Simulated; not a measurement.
A series of calculations on BH3OCl2

**1. Relaxation**

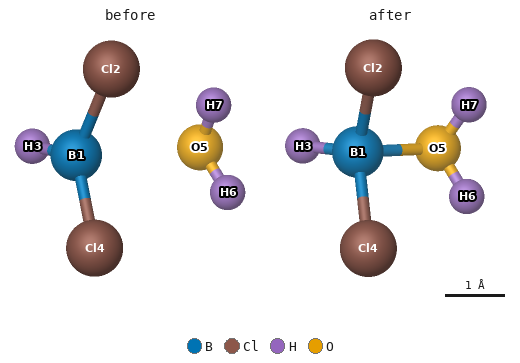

The structure of BH$_{3}$OCl$_{2}$ before (left) and after (right) a relaxation, at one scale.

A ball-and-stick model, seen from a free direction.

The run was meant to prepare an end point of a later path (reaction) calculation, from a guessed geometry; whether the relaxed structure still is that end point isn't judged here.

All numbers below come from an electronic-structure code, RKS r2SCAN-D4/def2-SVP. Set-up: no spin polarisation; force threshold 0.03 eV/Å; at most 50 steps.

> Summarise the run.

Over 8 accepted moves (9 points after the start) the energy falls by 10.1 kcal/mol. Largest force component: 1 eV/Å at the start, 0.0058 eV/Å at the end. The line search rejected the trial step at point 5 of the run, counted from 0. The forces were under the threshold at step 7 (counted from 0), but the run went on from there. O5 moves most after the best rigid fit: 0.48 Å. Largest moves by element: O 0.48 Å, B 0.44 Å, H 0.39 Å, Cl 0.27 Å. Some distances before and after: B1–O5 2.599 → 1.672 Å, B1–Cl4 1.750 → 1.833 Å, O5–H6 0.968 → 0.977 Å, O5–H7 0.986 → 0.977 Å. New bonds form, among them: B1–O5 (2.60 → 1.67 Å). Bond angles that change, for instance: H3–B1–Cl4 121.8° → 115.0°, Cl2–B1–H3 119.1° → 115.0°, H6–O5–H7 103.0° → 106.6°. The run took 25 s on 2 threads of Arm Neoverse V1, with other jobs on the host, peak memory 0.16 GiB.

Limits of the set-up: the start holds two separate molecules, 2.6 Å apart at their closest, whose relative position is a soft coordinate.

**2. Relaxation**

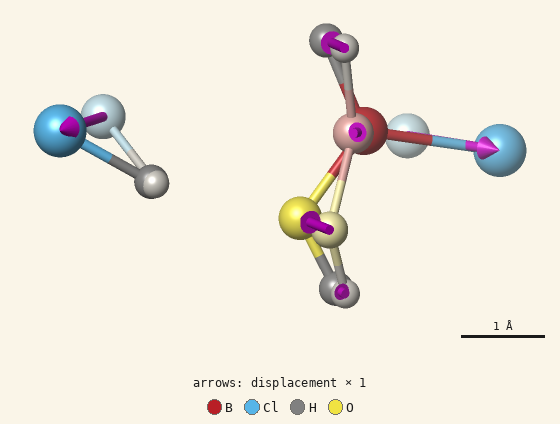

A relaxation of BH3OCl2. The starting structure is drawn faded, the final one solid; purple arrows show the displacements, at their true length. The two geometries are superimposed by the best rigid fit.

Style: ball-and-stick. Shown at a tilt.

The run was meant to prepare an end point of a later path (reaction) calculation, from a guessed geometry; whether the relaxed structure still is that end point isn't judged here.

Level of theory: RKS r2SCAN-D4/def2-SVP. Settings: no spin polarisation; force threshold 0.03 eV/Å; at most 50 steps.

> Describe the change and its energy.

After 24 accepted moves (26 points after the start) the energy has fallen by 0.096 eV. The largest force component goes from 1 to 0.019 eV/Å. The line search rejected the trial steps at points 9, 16 of the run, counted from 0. The forces were under the threshold at step 10 (counted from 0), but the run went on from there. The largest move after the best rigid fit is that of a Cl atom, 1.41 Å. By element the largest moves are Cl 1.41 Å, H 0.78 Å, O 0.72 Å, B 0.29 Å. Among the contacts that change: Cl–H 1.333 → 1.297 Å, B–O 1.379 → 1.352 Å.

Limits of the set-up: the start holds two separate molecules, 2.2 Å apart at their closest, whose relative position is a soft coordinate.

**3. Path**

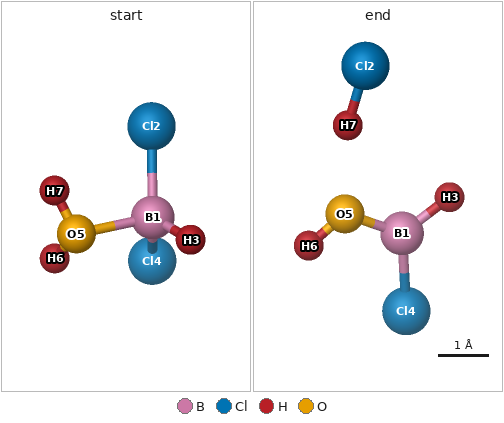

The two relaxed end points of a path for BH₃OCl₂. A ball-and-stick model, seen at a tilt.

Method: RKS r2SCAN-D4/def2-SVP.

Settings: 7 movable images; climbing image; force threshold 0.03 eV/Å; iteration limit 60.

Start:
```xyz
7

B     0.0093   -0.1099    0.1571
Cl   -0.0734    0.5645    1.8601
H     1.0411    0.0958   -0.4200
Cl   -1.5038    0.1447   -0.8462
O    -0.0372   -1.7579    0.4368
H    -0.8778   -2.0546    0.0368
H    -0.1423   -1.8439    1.4044
```

End:
```xyz
7

B    -0.3343   -0.3169   -0.5437
Cl    0.8788   -0.5146    3.0980
H     0.3650    0.6051   -0.2311
Cl   -1.0792   -0.3827   -2.1431
O    -0.5467   -1.3119    0.3465
H    -1.1226   -2.0220    0.0241
H     0.2549   -1.0181    2.0784
```

Predict the minimum-energy path and its barrier.

The energy climbs by 15.1 kcal/mol to image 2 and then falls by 18.7 kcal/mol, so the end point sits at −3.6 kcal/mol. Breaking: B1–Cl2 (1.83 → 2.25 at the top → 3.84 Å), O5–H7 (0.98 → 1.26 at the top → 1.93 Å). Forming: Cl2–H7 (2.45 → 1.53 at the top → 1.30 Å). The band converged in 14 iterations, with a climbing image at the top. At the top, the vibrational analysis gives one imaginary mode (921i cm⁻¹), as a transition state must have.

Energies of the converged images:

```csv
image,path (Å),E (kcal/mol)
0,0.00,0.0
1,0.45,4.4
2,0.90,15.1
3,1.44,1.9
4,1.98,-2.7
5,2.52,-3.2
6,3.07,-3.3
7,3.61,-3.5
8,4.15,-3.6
```

The geometry at the top of the path:

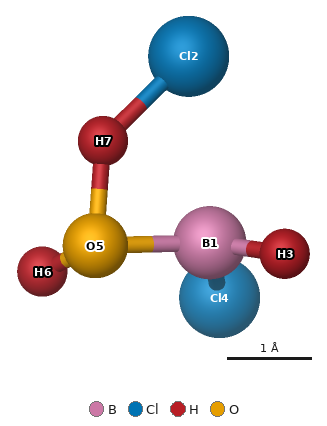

The run took 3.7 min on 2 threads of Arm Neoverse V1, on a shared host, peak memory 0.16 GiB.
